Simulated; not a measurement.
**Run report: K3LuP2, geometry relaxation (part 1 of 2)**

- system: K3LuP2 (6 atoms in the cell)
- method: DFT, r2SCAN+rVV10, plane waves, PAW, no spin polarisation

The structure was built on a prototype by a generator; it need not be a known phase. The geometry comes from this level: PBEsol. Figures and captions count atoms from 1; the log counts them from 0 in places.

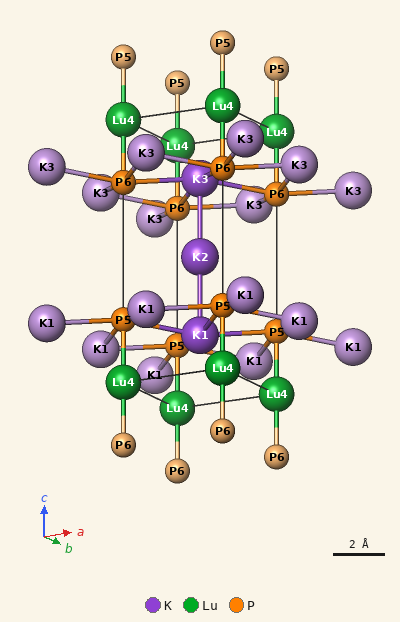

*The input geometry (ball-and-stick view of the cell of the calculation, seen at an oblique angle; neighbours outside the cell are drawn fainter; atoms are numbered from 1 in the order of the input). An atom can appear more than once, as a periodic image.*

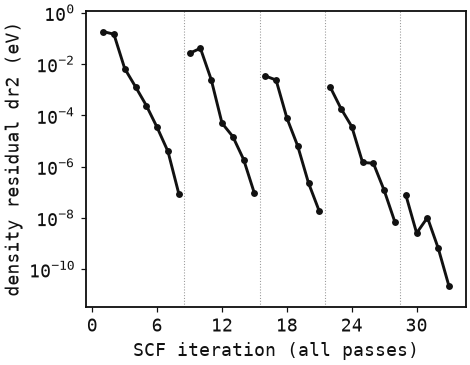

*Convergence of the self-consistent field: density residual dr2 against the SCF iteration. The dotted lines part the SCF passes of the relaxation: geometry steps, rejected trials and re-solves on a re-selected basis.*

The 5 passes take 5 to 8 iterations each, 33 in all.

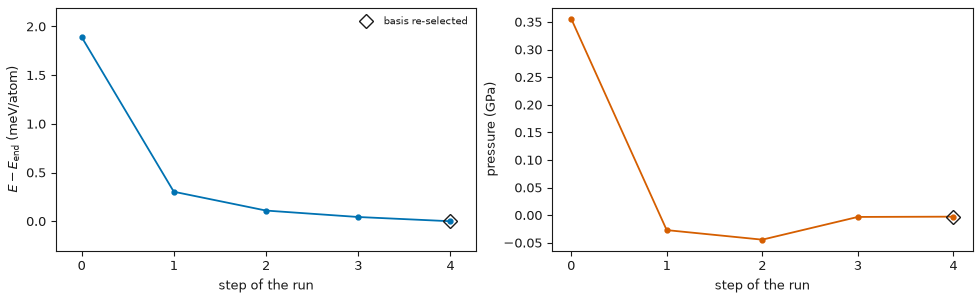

*Progress of the relaxation, step by step (the first geometry is step 0 here and step 1 in the log).*

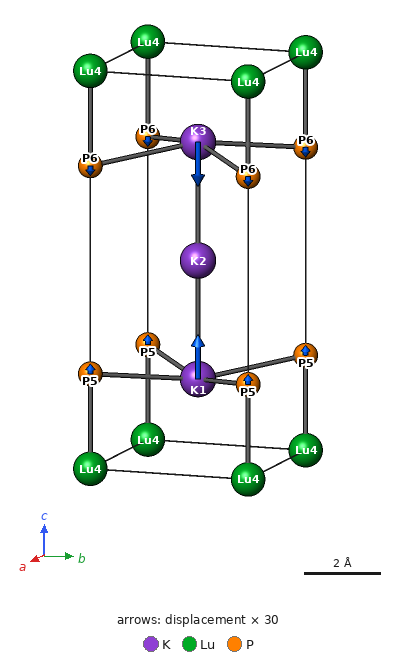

*The starting structure with the displacements (without the part carried along by the change of the cell) as blue arrows, magnified 30 times (ball-and-stick view of the cell of the calculation, seen slightly off an axis).*

After 3 geometry steps the energy has fallen by 1.8 meV per atom. Largest force component: 0.098 eV/Å at the start, 0.0026 eV/Å at the end. The pressure goes from 0.36 to 0.00 GPa. The largest moves relative to the cell, 0.041 Å, are those of K1 and K3. Largest moves by element: K 0.041 Å, P 0.009 Å. Lu stays in place. The volume changes by +1.5 %, with a = b 4.472 → 4.512 Å (+0.9 %), c 10.780 → 10.749 Å (−0.3 %). Distances before and after: K1–K2 3.212 → 3.162 Å, K1–P5 3.187 → 3.211 Å. The space group stays P4/mmm (No. 123). A last SCF at the same geometry on a re-selected plane-wave basis shifts the energy by next to nothing (0.0 meV per atom). (Atoms are counted from 1 in the order of the input.)

The input and output of the run follow.

Input:
```yaml
crystal:
  lattice:
    - [4.4717905343, 0.0, 0.0]
    - [0.0, 4.4717905343, 0.0]
    - [0.0, 0.0, 10.7801712034]
  atoms:
    - { symbol: K, position: [0.5, 0.5, 0.202035947] }
    - { symbol: K, position: [0.5, 0.5, 0.5] }
    - { symbol: K, position: [0.5, 0.5, 0.797964053] }
    - { symbol: Lu, position: [0.0, 0.0, 0.0] }
    - { symbol: P, position: [0.0, 0.0, 0.2386184315] }
    - { symbol: P, position: [0.0, 0.0, 0.7613815685] }
kpoints:
  mp_grid: { grid: [6, 6, 2] }
hamiltonian:
  xc: r2scan
  dispersion: rvv10
scf:
  occupations: { method: fermi_dirac, width: 0.03 }
relax:
  f_tol: 0.01
  cell: {}
  max_steps: 120
```

Launch command:
```bash
dft run input.yaml --threads 2 --pin off --max-ram 2211MiB --backend cpu --events-out ev --progress --plain --runs-dir out
```

The program's output:
```
Engine: dft, aarch64-unknown-linux-gnu
Pseudopotentials: kind: paw
Pseudopotential: K, paw, valence charge 9, recommended cutoff 500 eV (meta_gga), K.paw
Pseudopotential: Lu, paw, valence charge 25, recommended cutoff 500 eV (meta_gga), Lu.paw
Pseudopotential: P, paw, valence charge 5, recommended cutoff 500 eV (meta_gga), P.paw
Functional definition: r2SCAN+rVV10
  parameter k0 = 0.174
  parameter k1 = 0.065
  parameter a1 = 4.9479
  exchange = r2scan_x(k0 = k0, k1 = k1, a1 = a1)
  correlation = r2scan_c + rvv10(11.95, 0.0093)
Crystal: 6 atoms, lattice volume = 215.570 Å³
Basis set: ecut = 500 eV, 5483 PW (Γ), exchange–correlation on 160×160×360 points (64 copies of the dense FFT grid, shifted against one another)
Bands: 38, of which v1, the nominal top of the filled ones, is band 31 counted from 1 (30 counted from 0)
Symmetry: 16 space group operations
Space group: P4/mmm (ITA 123), of the structure as read, at distance tolerance 6.0e-5 Å
k-points: 20 of 72
Non-local potential: K, projectors of the file, l = 0: 3, l = 1: 2, l = 2: 2
Non-local potential: Lu, projectors of the file, l = 0: 3, l = 1: 2, l = 2: 2, l = 3: 3
Non-local potential: P, projectors of the file, l = 0: 2, l = 1: 2, l = 2: 2
PAW form: soft (Blöchl's): semilocal exchange-correlation on the pseudo side does not see the compensation charge
rVV10 density: all electrons in the spheres
PAW frozen core: K, regenerated for the run's functional (the file was generated under x = pbe(κ = 0.804, μ = 0.2195149727645171), c = pbe(β = 0.06672455060314922))
PAW frozen core: Lu, regenerated for the run's functional (the file was generated under x = pbe(κ = 0.804, μ = 0.2195149727645171), c = pbe(β = 0.06672455060314922))
PAW frozen core: P, regenerated for the run's functional (the file was generated under x = pbe(κ = 0.804, μ = 0.2195149727645171), c = pbe(β = 0.06672455060314922))
PAW one-centre angular grid: K, 302 points (default); XC on 160 Gauss nodes
PAW one-centre angular grid: Lu, 974 points (default); XC on 160 Gauss nodes
PAW one-centre angular grid: P, 302 points (default); XC on 160 Gauss nodes
Initial density: superposition of atomic densities (neutral atoms: chi_scale 0, normalization atom), corrected by the library's trained network
Initial wavefunctions: pseudopotential atomic-orbital guess
Functional: x = r2scan, c = r2scan + rvv10(b = 11.95, C = 0.0093); τ floored in thin density (d = 2e-4 eV/Å³)
SCF iter   1: F=—  HF=-20883.672657 eV  |F-HF|=—  |Δ(HF+E_count)|=         —  Δρ=5.58e-3  dr2=1.86e-1  dr2_τ=2.53e-2  ethr=1.77e-3  ⟨swp⟩=8.0  Hψ=3295  notcnv=0  defer=3
preconditioner: auto → LDOS  [metal: Δε(μ)=0.019 eV  Ē_g=10.635 eV  σ=0.030 eV  W_gap=0.16  n_scr=38 (ndim 8)  ℏωp=17.5 eV  f_vac=0.084  D(μ)=3.50/eV (n_scr^D=16)  β→1.0]
SCF iter   2: F=—  HF=-20883.852201 eV  |F-HF|=—  |Δ(HF+E_count)|=   1.80e-1  Δρ=9.08e-3  dr2=1.47e-1  dr2_τ=1.29e-2  ethr=3.00e-4  ⟨swp⟩=4.5  Hψ=2349  notcnv=0  defer=34  recentre
SCF iter   3: F=—  HF=-20883.692716 eV  |F-HF|=—  |Δ(HF+E_count)|=   1.59e-1  Δρ=1.96e-3  dr2=6.70e-3  dr2_τ=5.90e-4  ethr=2.37e-4  ⟨swp⟩=3.2  Hψ=1759  notcnv=0  defer=33
SCF iter   4: F=—  HF=-20883.690530 eV  |F-HF|=—  |Δ(HF+E_count)|=   2.19e-3  Δρ=6.60e-4  dr2=1.31e-3  dr2_τ=2.85e-5  ethr=1.08e-5  ⟨swp⟩=2.1  Hψ=1654  notcnv=0  defer=33
SCF iter   5: F=—  HF=-20883.691320 eV  |F-HF|=—  |Δ(HF+E_count)|=   7.90e-4  Δρ=1.99e-4  dr2=2.43e-4  dr2_τ=6.20e-6  ethr=2.11e-6  ⟨swp⟩=2.0  Hψ=1190  notcnv=0  defer=33
SCF iter   6: F=—  HF=-20883.691429 eV  |F-HF|=—  |Δ(HF+E_count)|=   1.09e-4  Δρ=7.82e-5  dr2=3.39e-5  dr2_τ=5.57e-7  ethr=3.92e-7  ⟨swp⟩=2.0  Hψ=1229  notcnv=0  defer=33
SCF iter   7: F=—  HF=-20883.691503 eV  |F-HF|=—  |Δ(HF+E_count)|=   7.38e-5  Δρ=2.24e-5  dr2=3.94e-6  dr2_τ=3.47e-8  ethr=5.46e-8  ⟨swp⟩=2.6  Hψ=1220  notcnv=0  defer=33
SCF iter   8: F=-20883.691503 eV  HF=-20883.691503 eV  |F-HF|=1.77e-8  |Δ(HF+E_count)|=   1.54e-7  Δρ=5.23e-6  dr2=8.96e-8  dr2_τ=6.12e-9  ethr=1.61e-10  ⟨swp⟩=4.2  Hψ=3547  notcnv=0
SCF 1 converged in 8 iterations: F = -20883.691503 eV  dr2 = 8.96e-8
  greatest PAW one-centre occupation: 0.996 electrons in one spin orbital (limit 2), on the Lu atom at site 3 (counted from 0), in its partial waves of l = 0
relax step   1: F+E_penalty+E_count = -20883.69150266 eV  Δ(F+E_penalty+E_count) = +0.000e0 eV  max|allowed force component| = 9.840e-2 eV/Å  Δτ_max = 0.0000 Å  P = +0.356 GPa  Ω = 215.570 Å³  (8 SCF iters, dr2 threshold 1.00e-7 eV, accepted)
Crystal: 6 atoms, lattice volume = 219.350 Å³
Basis set: ecut = 500 eV, 5595 PW (Γ), exchange–correlation on 160×160×360 points (64 copies of the dense FFT grid, shifted against one another)
rVV10 density: all electrons in the spheres
Initial density: handed on by an earlier stage of this run
Initial wavefunctions: those handed on with the density
iter 1 solved again at ethr=4.17e-5 eV; its pass at ethr=3.10e-3 eV (dr2=2.58e-2 eV) is discarded
SCF iter   1: F=—  HF=-20883.661627 eV  |F-HF|=—  |Δ(HF+E_count)|=         —  Δρ=1.21e-3  dr2=2.64e-2  dr2_τ=6.07e-2  ethr=4.17e-5  ⟨swp⟩=2.5  Hψ=3966  notcnv=0
preconditioner: auto → LDOS  [metal: Δε(μ)=0.059 eV  Ē_g=10.497 eV  σ=0.030 eV  W_gap=0.40  n_scr=38 (ndim 8)  ℏωp=17.4 eV  f_vac=0.081  D(μ)=3.31/eV (n_scr^D=16)  β→1.0]
SCF iter   2: F=—  HF=-20883.704888 eV  |F-HF|=—  |Δ(HF+E_count)|=   4.33e-2  Δρ=1.48e-3  dr2=4.16e-2  dr2_τ=4.23e-4  ethr=4.17e-5  ⟨swp⟩=3.3  Hψ=1640  notcnv=0  defer=2
SCF iter   3: F=—  HF=-20883.701131 eV  |F-HF|=—  |Δ(HF+E_count)|=   3.76e-3  Δρ=3.86e-4  dr2=2.50e-3  dr2_τ=9.58e-6  ethr=4.17e-5  ⟨swp⟩=2.4  Hψ=993  notcnv=0  defer=2
SCF iter   4: F=—  HF=-20883.701027 eV  |F-HF|=—  |Δ(HF+E_count)|=   1.04e-4  Δρ=1.65e-4  dr2=4.98e-5  dr2_τ=5.44e-6  ethr=4.03e-6  ⟨swp⟩=2.0  Hψ=1007  notcnv=0  defer=2
SCF iter   5: F=—  HF=-20883.701038 eV  |F-HF|=—  |Δ(HF+E_count)|=   1.08e-5  Δρ=6.42e-5  dr2=1.50e-5  dr2_τ=2.18e-6  ethr=8.04e-8  ⟨swp⟩=2.1  Hψ=1384  notcnv=0  defer=2
SCF iter   6: F=—  HF=-20883.701038 eV  |F-HF|=—  |Δ(HF+E_count)|=   5.29e-7  Δρ=2.18e-5  dr2=1.90e-6  dr2_τ=4.38e-8  ethr=2.42e-8  ⟨swp⟩=2.0  Hψ=1237  notcnv=0  defer=2
SCF iter   7: F=-20883.701039 eV  HF=-20883.701039 eV  |F-HF|=2.95e-8  |Δ(HF+E_count)|=   9.84e-7  Δρ=6.29e-6  dr2=9.04e-8  dr2_τ=1.07e-8  ethr=9.68e-10  ⟨swp⟩=5.3  Hψ=2874  notcnv=0
SCF 2 converged in 7 iterations: F = -20883.701039 eV  dr2 = 9.04e-8
relax step   2: F+E_penalty+E_count = -20883.70103863 eV  Δ(F+E_penalty+E_count) = -9.536e-3 eV  max|allowed force component| = 4.004e-2 eV/Å  Δτ_max = 0.0243 Å  P = -0.027 GPa  Ω = 219.350 Å³  energy of the carried Pulay correction = -3.349e-4 eV  (7 SCF iters, dr2 threshold 6.00e-7 eV, accepted)
Crystal: 6 atoms, lattice volume = 219.799 Å³
rVV10 density: all electrons in the spheres
iter 1 solved again at ethr=5.80e-6 eV; its pass at ethr=3.10e-3 eV (dr2=3.59e-3 eV) is discarded
```

Time and hardware: the r2SCAN+rVV10 relaxation behind this (6 atoms in its input) took 98 s of wall time on 2 threads of Arm Neoverse V1, with a peak memory of 1.2 GiB. The host was shared with other jobs. The program was a development build.
